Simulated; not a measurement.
Geometry relaxation of Fe

The run: geometry relaxation of Fe (Im-3m, 1 atom in the cell). Method and program: DFT, PBE, PAW with the program's default frozen-core files, scalar-relativistic, spin-polarised.

The structure was built on a prototype by a generator; it need not be a known phase. It belongs to a series of runs on one base structure; here: bulk cell relaxed. Figures and captions count atoms from 1; the log counts them from 0 in places.

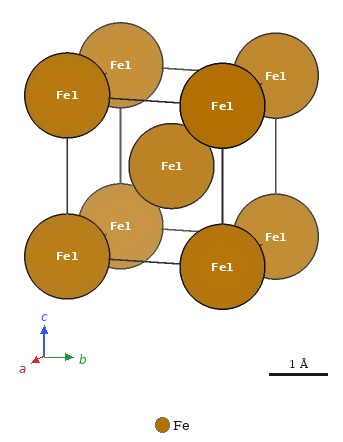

Fig. 1: The starting structure (spheres-only view of the cell 2 times as large as that of the calculation, set on its symmetry axes, seen slightly off an axis; atoms are numbered from 1 in the order of the input). An atom can appear more than once, as a periodic image.

## Input
```yaml
crystal:
  lattice:
    - [-1.4163059443, 1.4163059443, 1.4163059443]
    - [1.4163059443, -1.4163059443, 1.4163059443]
    - [1.4163059443, 1.4163059443, -1.4163059443]
  atoms:
    - { symbol: Fe, position: [0.0, 0.0, 0.0], spin: 2.5 }
magnetization:
  spin_polarized: true
kpoints:
  mp_grid: { grid: [21, 21, 21] }
scf:
  occupations: { method: fermi_dirac, width: 0.1 }
hamiltonian:
  xc: pbe
  pseudopotentials: { kind: paw }
output:
  forces: true
  stress: true
relax:
  f_tol: 0.005
  max_steps: 40
  cell: {}
```

Machine: 2 threads of AMD EPYC (Zen 5), 32 GiB of memory available, shared host.

Command:
```bash
dft run input.yaml --threads 2 --pin off --max-ram 6144MiB --backend cpu --events-out ev --progress --plain --runs-dir out
```

## Log
```
Engine: dft, x86_64-unknown-linux-gnu
Pseudopotentials: kind: paw
Pseudopotential: Fe, paw, valence charge 16, recommended cutoff 420 eV (normal), Fe.paw
Functional definition: PBE
  parameter kappa = 0.804
  parameter beta = 0.06672455060314922
  exchange = pbe_x(kappa = kappa, mu = beta*pi^2/3)
  correlation = pbe_c(beta = beta)
Crystal: 1 atoms, lattice volume = 11.364 Å³
Basis set: ecut = 420 eV, 225 PW (Γ), exchange–correlation on 36×36×36 points (8 copies of the dense FFT grid, shifted against one another)
Bands: 14, of which v1, the nominal top of the filled ones, is band 8 counted from 1 (7 counted from 0)
Symmetry: 48 space group operations
Space group: Im-3m (ITA 229), of the structure as read, at distance tolerance 2.2e-5 Å
Magnetic group: BNS 229.140 (UNI 1642), of the structure as read, at distance tolerance 2.2e-5 Å
k-points: 286 of 9261
Non-local potential: Fe, projectors of the file, l = 0: 3, l = 1: 2, l = 2: 3, l = 3: 1
PAW form: soft (Blöchl's): semilocal exchange-correlation on the pseudo side does not see the compensation charge
PAW one-centre angular grid: Fe, 590 points (default); XC on 64 Gauss nodes
Initial density: superposition of atomic densities (chi_scale 0.1, normalization cell)
Starting moments: Σ|m| = 2.5 μB on 1 of 1 site
Initial wavefunctions: pseudopotential atomic-orbital guess
Functional: x = pbe(κ = 0.804, μ = 0.2195149727645171), c = pbe(β = 0.06672455060314922)
SCF iter   1: F=—  HF=-4480.526958 eV  |F-HF|=—  |Δ(HF+E_count)|=         —  Δρ=8.33e-2 (↑6.89e-2 ↓8.33e-2)  dr2=1.59e0  dr2_m=6.26e-2  M=2.201 μB ∫|m|=2.243 μB  β_m=0.30  ethr=3.10e-3  ⟨swp⟩=4.7  Hψ=38201  notcnv=0
Mixer restart at iter 1: flushing history
preconditioner: auto → none  [metal: Δε(μ)=0.004 eV  Ē_g=14.549 eV  σ=0.100 eV  W_gap=0.01  n_scr=0 (ndim 8)  ℏωp=31.2 eV  f_vac=0.000  D(μ)=0.91/eV (n_scr^D=12)]
SCF iter   2: F=—  HF=-4479.891535 eV  |F-HF|=—  |Δ(HF+E_count)|=   6.35e-1  Δρ=3.56e-2 (↑3.56e-2 ↓2.12e-2)  dr2=3.33e-2  dr2_m=7.04e-2  M=2.267 μB ∫|m|=2.334 μB  β_m=0.29  ethr=3.10e-3  ⟨swp⟩=3.1  Hψ=20252  notcnv=0  defer=279
SCF iter   3: F=—  HF=-4480.112408 eV  |F-HF|=—  |Δ(HF+E_count)|=         —  Δρ=1.75e-2 (↑1.58e-2 ↓1.75e-2)  dr2=3.36e-3  dr2_m=2.58e-2  M=2.202 μB ∫|m|=2.275 μB  β_m=0.29  ethr=2.08e-4  ⟨swp⟩=2.6  Hψ=16091  notcnv=0  defer=280
Mixer restart at iter 3: flushing history
SCF iter   4: F=—  HF=-4480.259190 eV  |F-HF|=—  |Δ(HF+E_count)|=   1.47e-1  Δρ=1.29e-2 (↑1.23e-2 ↓1.29e-2)  dr2=3.77e-3  dr2_m=1.43e-2  M=2.193 μB ∫|m|=2.275 μB  β_m=0.64  ethr=2.10e-5  ⟨swp⟩=2.0  Hψ=15175  notcnv=0  defer=278
SCF iter   5: F=—  HF=-4480.492438 eV  |F-HF|=—  |Δ(HF+E_count)|=   2.33e-1  Δρ=3.01e-3 (↑3.01e-3 ↓2.85e-3)  dr2=5.42e-4  dr2_m=4.20e-4  M=2.159 μB ∫|m|=2.267 μB  β_m=0.70  ethr=2.10e-5  ⟨swp⟩=2.3  Hψ=16099  notcnv=0  defer=275
SCF iter   6: F=—  HF=-4480.498592 eV  |F-HF|=—  |Δ(HF+E_count)|=   6.15e-3  Δρ=7.63e-3 (↑7.63e-3 ↓2.77e-3)  dr2=8.37e-3  dr2_m=6.62e-4  M=2.172 μB ∫|m|=2.284 μB  β_m=0.53  ethr=3.39e-6  ⟨swp⟩=2.0  Hψ=17659  notcnv=0  defer=264  recentre
SCF iter   7: F=—  HF=-4480.500580 eV  |F-HF|=—  |Δ(HF+E_count)|=   1.99e-3  Δρ=2.15e-4 (↑2.15e-4 ↓1.92e-4)  dr2=5.33e-6  dr2_m=2.66e-6  M=2.157 μB ∫|m|=2.272 μB  β_m=0.61  ethr=3.39e-6  ⟨swp⟩=2.0  Hψ=15596  notcnv=0  defer=263
SCF iter   8: F=—  HF=-4480.500612 eV  |F-HF|=—  |Δ(HF+E_count)|=   3.25e-5  Δρ=9.44e-5 (↑9.44e-5 ↓6.04e-5)  dr2=3.12e-7  dr2_m=4.91e-7  M=2.157 μB ∫|m|=2.272 μB  β_m=0.80  ethr=3.33e-8  ⟨swp⟩=2.0  Hψ=10671  notcnv=0  defer=262
SCF iter   9: F=—  HF=-4480.500617 eV  |F-HF|=—  |Δ(HF+E_count)|=   4.88e-6  Δρ=1.18e-5 (↑4.95e-6 ↓1.18e-5)  dr2=4.29e-9  dr2_m=6.97e-9  M=2.157 μB ∫|m|=2.272 μB  β_m=0.90  ethr=1.95e-9  ⟨swp⟩=2.3  Hψ=12325  notcnv=0  defer=262
SCF iter  10: F=-4480.500617 eV  HF=-4480.500617 eV  |F-HF|=5.62e-8  |Δ(HF+E_count)|=   2.04e-8  Δρ=1.92e-5 (↑1.92e-5 ↓9.76e-6)  dr2=6.76e-8  dr2_m=2.43e-9  M=2.157 μB ∫|m|=2.272 μB  ethr=2.68e-11  ⟨swp⟩=1.3  Hψ=23240  notcnv=0
SCF 1 converged in 10 iterations: F = -4480.500617 eV  dr2 = 6.76e-8
  greatest PAW one-centre occupation: 1.001 electrons in one spin orbital (limit 2), on the Fe atom at site 0 (counted from 0), in its partial waves of l = 1
relax step   1: F+E_penalty+E_count = -4480.50061701 eV  Δ(F+E_penalty+E_count) = +0.000e0 eV  max|allowed force component| = 0.000e0 eV/Å  Δτ_max = 0.0000 Å  P = -0.255 GPa  Ω = 11.364 Å³  (10 SCF iters, dr2 threshold 1.00e-7 eV, accepted)
Crystal: 1 atoms, lattice volume = 11.355 Å³
Initial density: handed on by an earlier stage of this run
Starting moments: Σ|m| = 2.5 μB on 1 of 1 site; this step starts from the density that it was given
Initial wavefunctions: those handed on with the density
iter 1 solved again at ethr=4.20e-8 eV; its pass at ethr=3.10e-3 eV (dr2=6.73e-6 eV) is discarded
SCF iter   1: F=—  HF=-4480.500634 eV  |F-HF|=—  |Δ(HF+E_count)|=         —  Δρ=3.44e-4 (↑3.44e-4 ↓9.05e-5)  dr2=6.82e-6  dr2_m=4.33e-6  M=2.155 μB ∫|m|=2.271 μB  β_m=0.65  ethr=4.20e-8  ⟨swp⟩=2.2  Hψ=48544  notcnv=0
preconditioner: auto → none  [metal: Δε(μ)=0.006 eV  Ē_g=15.024 eV  σ=0.100 eV  W_gap=0.01  n_scr=0 (ndim 8)  ℏωp=31.2 eV  f_vac=0.000  D(μ)=0.96/eV (n_scr^D=12)]
SCF iter   2: F=—  HF=-4480.500633 eV  |F-HF|=—  |Δ(HF+E_count)|=   5.24e-7  Δρ=2.29e-4 (↑2.29e-4 ↓1.36e-4)  dr2=8.66e-6  dr2_m=2.32e-7  M=2.156 μB ∫|m|=2.271 μB  β_m=0.34  ethr=4.20e-8  ⟨swp⟩=2.0  Hψ=12500  notcnv=0
SCF iter   3: F=—  HF=-4480.500631 eV  |F-HF|=—  |Δ(HF+E_count)|=   2.24e-6  Δρ=6.43e-5 (↑5.39e-5 ↓6.43e-5)  dr2=1.04e-8  dr2_m=3.56e-7  M=2.156 μB ∫|m|=2.271 μB  β_m=0.59  ethr=4.20e-8  ⟨swp⟩=2.4  Hψ=11328  notcnv=0
SCF iter   4: F=—  HF=-4480.500632 eV  |F-HF|=—  |Δ(HF+E_count)|=   9.02e-7  Δρ=1.50e-5 (↑8.72e-6 ↓1.50e-5)  dr2=5.17e-8  dr2_m=1.58e-9  M=2.155 μB ∫|m|=2.271 μB  β_m=0.79  ethr=6.53e-11  ⟨swp⟩=2.1  Hψ=12879  notcnv=0
SCF iter   5: F=-4480.500632 eV  HF=-4480.500632 eV  |F-HF|=5.27e-8  |Δ(HF+E_count)|=   2.40e-7  Δρ=1.71e-5 (↑1.71e-5 ↓1.09e-5)  dr2=6.28e-8  dr2_m=1.40e-9  M=2.155 μB ∫|m|=2.271 μB  ethr=6.53e-11  ⟨swp⟩=1.9  Hψ=24326  notcnv=0
SCF 2 converged in 5 iterations: F = -4480.500632 eV  dr2 = 6.28e-8
relax step   2: F+E_penalty+E_count = -4480.50063210 eV  Δ(F+E_penalty+E_count) = -1.509e-5 eV  max|allowed force component| = 0.000e0 eV/Å  Δτ_max = 0.0000 Å  P = -0.111 GPa  Ω = 11.355 Å³  energy of the carried Pulay correction = +5.208e-6 eV  (5 SCF iters, dr2 threshold 1.00e-7 eV, accepted)
Crystal: 1 atoms, lattice volume = 11.349 Å³
iter 1 solved again at ethr=2.51e-8 eV; its pass at ethr=3.10e-3 eV (dr2=4.02e-6 eV) is discarded
SCF iter   1: F=—  HF=-4480.500639 eV  |F-HF|=—  |Δ(HF+E_count)|=         —  Δρ=2.66e-4 (↑2.66e-4 ↓6.91e-5)  dr2=4.07e-6  dr2_m=2.59e-6  M=2.154 μB ∫|m|=2.270 μB  β_m=0.65  ethr=2.51e-8  ⟨swp⟩=2.2  Hψ=48177  notcnv=0
preconditioner: auto → none  [metal: Δε(μ)=0.003 eV  Ē_g=15.031 eV  σ=0.100 eV  W_gap=0.01  n_scr=0 (ndim 8)  ℏωp=31.2 eV  f_vac=0.000  D(μ)=0.96/eV (n_scr^D=12)]
SCF iter   2: F=—  HF=-4480.500639 eV  |F-HF|=—  |Δ(HF+E_count)|=   2.92e-7  Δρ=1.77e-4 (↑1.77e-4 ↓1.06e-4)  dr2=5.22e-6  dr2_m=1.36e-7  M=2.155 μB ∫|m|=2.270 μB  β_m=0.34  ethr=2.51e-8  ⟨swp⟩=2.0  Hψ=12491  notcnv=0
SCF iter   3: F=—  HF=-4480.500638 eV  |F-HF|=—  |Δ(HF+E_count)|=   1.33e-6  Δρ=5.01e-5 (↑4.14e-5 ↓5.01e-5)  dr2=6.63e-9  dr2_m=2.13e-7  M=2.155 μB ∫|m|=2.270 μB  β_m=0.59  ethr=2.51e-8  ⟨swp⟩=2.4  Hψ=11323  notcnv=0
SCF iter   4: F=—  HF=-4480.500638 eV  |F-HF|=—  |Δ(HF+E_count)|=   5.87e-7  Δρ=1.18e-5 (↑6.93e-6 ↓1.18e-5)  dr2=3.24e-8  dr2_m=9.09e-10  M=2.155 μB ∫|m|=2.270 μB  β_m=0.79  ethr=4.14e-11  ⟨swp⟩=2.1  Hψ=12879  notcnv=0
SCF iter   5: F=—  HF=-4480.500638 eV  |F-HF|=—  |Δ(HF+E_count)|=   1.33e-7  Δρ=4.89e-6 (↑4.89e-6 ↓2.46e-6)  dr2=4.04e-9  dr2_m=2.54e-10  M=2.155 μB ∫|m|=2.270 μB  β_m=0.90  ethr=4.14e-11  ⟨swp⟩=2.0  Hψ=12758  notcnv=0
SCF iter   6: F=-4480.500639 eV  HF=-4480.500639 eV  |F-HF|=5.05e-9  |Δ(HF+E_count)|=   1.28e-8  Δρ=5.34e-6 (↑5.34e-6 ↓3.32e-6)  dr2=6.04e-9  dr2_m=1.52e-10  M=2.155 μB ∫|m|=2.270 μB  ethr=2.52e-11  ⟨swp⟩=1.7  Hψ=23247  notcnv=0
SCF 3 converged in 6 iterations: F = -4480.500639 eV  dr2 = 6.04e-9
relax step   3: F+E_penalty+E_count = -4480.50063850 eV  Δ(F+E_penalty+E_count) = -6.399e-6 eV  max|allowed force component| = 0.000e0 eV/Å  Δτ_max = 0.0000 Å  P = -0.001 GPa  Ω = 11.349 Å³  energy of the carried Pulay correction = +9.213e-6 eV  (6 SCF iters, dr2 threshold 3.06e-8 eV, accepted)
Initial wavefunctions: pseudopotential atomic-orbital guess (no wavefunctions were taken with the density)
iter 1 solved again at ethr=1.77e-9 eV; its pass at ethr=3.10e-3 eV (dr2=2.83e-7 eV) is discarded
SCF iter   1: F=—  HF=-4480.500630 eV  |F-HF|=—  |Δ(HF+E_count)|=         —  Δρ=3.08e-6 (↑3.08e-6 ↓2.01e-6)  dr2=1.27e-9  dr2_m=9.41e-11  M=2.155 μB ∫|m|=2.270 μB  β_m=0.65  ethr=1.77e-9  ⟨swp⟩=3.1  Hψ=62936  notcnv=0
preconditioner: auto → none  [metal: Δε(μ)=0.003 eV  Ē_g=15.032 eV  σ=0.100 eV  W_gap=0.01  n_scr=0 (ndim 8)  ℏωp=31.2 eV  f_vac=0.000  D(μ)=0.96/eV (n_scr^D=12)]
SCF iter   2: F=—  HF=-4480.500630 eV  |F-HF|=—  |Δ(HF+E_count)|=   1.59e-9  Δρ=3.00e-6 (↑3.00e-6 ↓7.37e-7)  dr2=7.49e-10  dr2_m=1.67e-10  M=2.155 μB ∫|m|=2.270 μB  β_m=0.33  ethr=7.94e-12  ⟨swp⟩=2.0  Hψ=12560  notcnv=0
SCF iter   3: F=—  HF=-4480.500630 eV  |F-HF|=—  |Δ(HF+E_count)|=  5.68e-10  Δρ=7.42e-7 (↑6.19e-7 ↓7.42e-7)  dr2=4.49e-11  dr2_m=1.38e-11  M=2.155 μB ∫|m|=2.270 μB  β_m=0.67  ethr=4.68e-12  ⟨swp⟩=2.6  Hψ=12054  notcnv=0
SCF iter   4: F=—  HF=-4480.500630 eV  |F-HF|=—  |Δ(HF+E_count)|=  5.84e-10  Δρ=2.59e-7 (↑2.59e-7 ↓1.74e-7)  dr2=1.37e-11  dr2_m=5.02e-13  M=2.155 μB ∫|m|=2.270 μB  β_m=0.82  ethr=1.00e-12  ⟨swp⟩=2.1  Hψ=10765  notcnv=0
SCF iter   5: F=—  HF=-4480.500630 eV  |F-HF|=—  |Δ(HF+E_count)|=  2.73e-11  Δρ=5.84e-8 (↑5.84e-8 ↓5.13e-8)  dr2=1.07e-12  dr2_m=1.73e-14  M=2.155 μB ∫|m|=2.270 μB  β_m=0.88  ethr=1.00e-12  ⟨swp⟩=1.0  Hψ=8008  notcnv=0
SCF iter   6: F=-4480.500630 eV  HF=-4480.500630 eV  |F-HF|=9.09e-13  |Δ(HF+E_count)|=  7.28e-12  Δρ=4.70e-9 (↑4.70e-9 ↓4.52e-9)  dr2=1.52e-15  dr2_m=1.08e-15  M=2.155 μB ∫|m|=2.270 μB  ethr=1.00e-12  ⟨swp⟩=3.4  Hψ=27883  notcnv=0
SCF 4 converged in 6 iterations: F = -4480.500630 eV  dr2 = 1.52e-15
relax step   4: F+E_penalty+E_count = -4480.50062976 eV  Δ(F+E_penalty+E_count) = +8.746e-6 eV  max|allowed force component| = 0.000e0 eV/Å  Δτ_max = 0.0000 Å  P = -0.003 GPa  Ω = 11.349 Å³  stress off target by 2.61e-3 GPa  SCF on the basis re-selected at this cell (its energy is not comparable with the rows above)  (6 SCF iters)
```

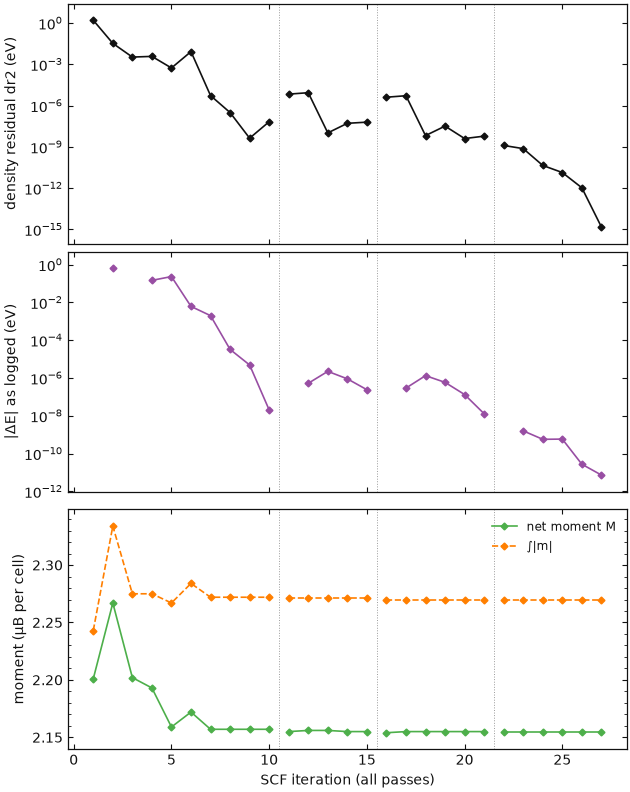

Fig. 2: Convergence of the self-consistent field: density residual dr2, size of the energy change and magnetic moment against the SCF iteration. The dotted lines part the SCF passes of the relaxation: geometry steps, rejected trials and re-solves on a re-selected basis. The passes take 10, 5, 6 and 6 iterations. The net moment starts and ends at 2.2 μB per cell.

```
basis re-selected at this cell: Δ(F+E_penalty+E_count) = +8.746e-6 eV, ΔP = -0.001 GPa vs the last step (what re-selecting the basis moved, of the pressure what is left beyond the Pulay correction that the steps carried, after the strain that the cell walked since its last selection, with what the two solves' SCF thresholds leave and, on support functions, any second-order correction that the steps lacked; it is no measure of the basis error at this ecutwfc). This SCF's stress stands 2.61e-3 GPa from its target on what of the cell is left free (relax.cell.stress_tol is 5.00e-2 GPa) and its largest allowed force component is 0.00e0 eV/Å (relax.f_tol is 5.00e-3 eV/Å): within both
SCF converged after 6 iterations
Magnetization: 2.1545 μB (9.0773 up, 6.9227 down)
Absolute magnetization: 2.2698 μB (∫|ρ↑−ρ↓|, with the PAW one-centre terms)
Spin contamination: 0.0369 ħ² per cell (⟨S²⟩ above its minimum at these occupations)
Per-site moments (μB) at R_I (Å): [(2.20117369081149, 1.011459864683796)]
Free energy (F): -4480.500630 eV
Harris-Foulkes:  -4480.500630 eV  (|F-HF|=9.09e-13)
Internal energy: -4480.469344 eV  (E = F + TS)
E sigma→0 (E₀):  -4480.484987 eV
Entropy (-TS):   -0.031285 eV (-31.285 meV/atom)
Fermi energy:    18.582001 eV
--- Per-component energies (eV) ---
  E_band       = -211.272482
  E_kinetic    = 350.579911
  E_local      = -2062.701711  (includes V_loc(G=0)·N_el)
  E_nonlocal   = 218.319864
  E_hartree    = 866.545516
  E_xc         = -117.950763
  E_vxc        = -151.889102  (∫ρ·V_xc dr)
  E_paw        = -1366.194668  (= ΣΔE_a)
  E_vpaw       = -298.673464  (= ΣTr[D̂ρ^β])
  E_aug_tail   = 0.000991  (compensation charges beyond the density's cutoff)
  E_ewald      = -2369.068484
  E_smearing   = -0.031285  (= −TS)
  E_closure    = 0.000000  (closes the sum)
  Σ components = -4480.500630   (vs F -4480.500630, Δ=0.00e0)
--- Forces (eV/Å), atoms counted from 1 ---
  atom   1  Fe    -0.00000000     0.00000000    -0.00000000
  max |Σ_I F_I| component: 1.60e-31 eV/Å
--- Stress (GPa, compression-positive) ---
       -0.002606      -0.000000       0.000000
       -0.000000      -0.002606      -0.000000
       -0.000000      -0.000000      -0.002606
  P = ⅓ Tr σ = -0.0026 GPa (-0.026 kbar)
--- Relaxed structure (3 steps of the walk, 3 accepted, 1 SCFs on fresh bases) ---
  F+E_penalty+E_count = -4480.50062976 eV   max|allowed force component| = 0.000e0 eV/Å   (the final SCF, on the basis selected at the relaxed cell)
  cell:  # Å, volume = 11.3489 Å³
    - [-1.4156766670295564, 1.4156766670295564, 1.4156766670295564]
    - [1.4156766670295564, -1.4156766670295564, 1.4156766670295564]
    - [1.4156766670295564, 1.4156766670295564, -1.4156766670295564]
  atoms:
    - { symbol: Fe, position: [0.0, 0.0, 0.0] }
```

## Trajectory as extended XYZ (Å, eV, eV/Å), 4 frames, from step=1 to step=4
```
1
Lattice="-1.4163 1.4163 1.4163 1.4163 -1.4163 1.4163 1.4163 1.4163 -1.4163" Properties=species:S:1:pos:R:3:forces:R:3 step=1 energy=-4480.50062 pressure_GPa=-0.25
Fe    0.0000    0.0000    0.0000    0.0000   0.0000   0.0000
1
Lattice="-1.4160 1.4160 1.4160 1.4160 -1.4160 1.4160 1.4160 1.4160 -1.4160" Properties=species:S:1:pos:R:3:forces:R:3 step=2 energy=-4480.50063 pressure_GPa=-0.11
Fe    0.0000    0.0000    0.0000    0.0000   0.0000   0.0000
1
Lattice="-1.4157 1.4157 1.4157 1.4157 -1.4157 1.4157 1.4157 1.4157 -1.4157" Properties=species:S:1:pos:R:3:forces:R:3 step=3 energy=-4480.50064 pressure_GPa=-0.00
Fe    0.0000    0.0000    0.0000    0.0000   0.0000   0.0000
1
Lattice="-1.4157 1.4157 1.4157 1.4157 -1.4157 1.4157 1.4157 1.4157 -1.4157" Properties=species:S:1:pos:R:3:forces:R:3 step=4 energy=-4480.50063 pressure_GPa=-0.00
Fe    0.0000    0.0000    0.0000    0.0000   0.0000   0.0000
```

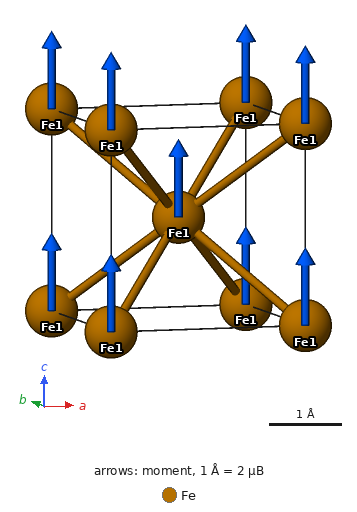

Fig. 3: Magnetic moments of the sites as blue arrows (ball-and-stick view of the cell 2 times as large as that of the calculation, set on its symmetry axes, seen slightly off an axis; atoms are numbered from 1 in the order of the input); small moments hardly show. The run is collinear, so the axis drawn is arbitrary. Site moments: Fe1 (2.20 μB). They are counted near the atoms and needn't add up to the moment of the cell.

## Summary

| quantity | value |
| --- | --- |
| outcome | converged |
| space group (tolerance 0.01 Å) | Im-3m (229) |
| electrons treated | 16 |
| free energy | −4480.5006 eV |
| Fermi energy | 18.582 eV |
| net moment of the cell | 2.15 μB |
| integrated absolute moment | 2.27 μB |
| pressure | 0.00 GPa |
| final volume | 11.35 Å³ |
| largest force (length of the vector) at the end | under 0.001 eV/Å |
| final cell | a = 2.452 Å, b = 2.452 Å, c = 2.452 Å, α = 109.47°, β = 109.47°, γ = 109.47° |
| wall time | 5.2 s (CPU time 9.6 s) |
| peak memory | 0.44 GiB |
